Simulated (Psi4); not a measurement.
**Excited-state calculation, with input and output: C2H3B (charge +1)**

- system: C2H3B (BH2(CCH)), charge +1
- method: EOM-CCSD/2ZaPa-NR, RHF (Psi4 1.11)

The geometry comes from this level: GFN2-xTB.

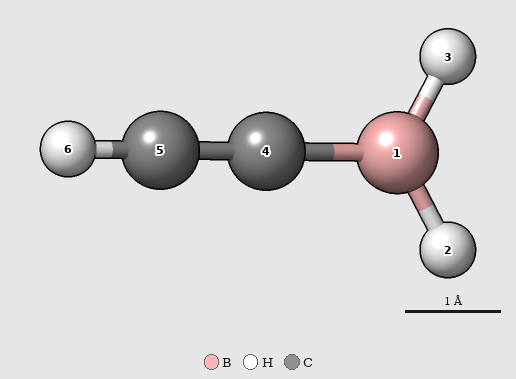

The structure as given in the input (ball-and-stick view, seen at a tilt; atoms are numbered from 1 in the order of the input). Bond lengths as drawn: B–C 1.50 Å, B–H 1.17 Å, C–C 1.21 Å and C–H 1.05 Å.

**Input file (c2h3b.inp)**
```
memory 1.6 GB

molecule molecule1 {
  1 1
  B      0.568000     0.981560     0.005360
  H      1.733690     0.971960     0.100340
  H     -0.021130     1.988210    -0.085920
  C     -0.181700    -0.313780    -0.000530
  C     -0.784880    -1.359230    -0.006870
  H     -1.313990    -2.268710    -0.012390
  symmetry c1
}

set basis 2ZaPa-NR
set reference rhf
set scf_type direct
set roots_per_irrep [1]

properties("eom-ccsd", properties=['oscillator_strength'])
```

Launch command:
```bash
psi4 c2h3b.inp c2h3b.out -n 1
```

**What the program printed**
```
Psi4 1.11 release

qcelemental.exceptions.ValidationError: Inconsistent or unspecified chg/mult: sys chg: None, frag chg: [1.0], sys mult: None, frag mult: [1]

Printing out the relevant lines from the Psithon --> Python processed input file:
    from psi4.driver.wrapper_database import database, db, DB_RGT, DB_RXN
    from psi4.driver.wrapper_autofrag import auto_fragments
    psi4_io = core.IOManager.shared_object()
    core.set_memory_bytes(1600000000)

--> molecule1 = geometry("""
      1 1
      B      0.568000     0.981560     0.005360
      H      1.733690     0.971960     0.100340
      H     -0.021130     1.988210    -0.085920
      C     -0.181700    -0.313780    -0.000530

!----------------------------------------------------------------------------------!
!                                                                                  !
!  Inconsistent or unspecified chg/mult: sys chg: None, frag chg: [1.0], sys mult: !
!     None, frag mult: [1]                                                         !
!                                                                                  !
!----------------------------------------------------------------------------------!

    Psi4 run time: 0:00:00.00
```

**What the run reported**

```tsv
quantity	value
outcome	refused by the program
hardware	1 thread of Intel Xeon @ 2.50GHz (Skylake/Cascade Lake), 192 GiB of memory available, shared host
```

**What went wrong**

Some settings of this run were drawn to be unusual or wrong (charge set to 1 (from 0)). The program refused the input: “Inconsistent or unspecified chg/mult: sys chg: None, frag chg: [1.0], sys mult: None, frag mult: [1]”

The Psi4 run behind this (6 atoms in its input) lasted 1.4 s of wall time on one thread of Intel Xeon Platinum 8259CL (Skylake/Cascade Lake). The machine was shared with other jobs, which can slow a run.
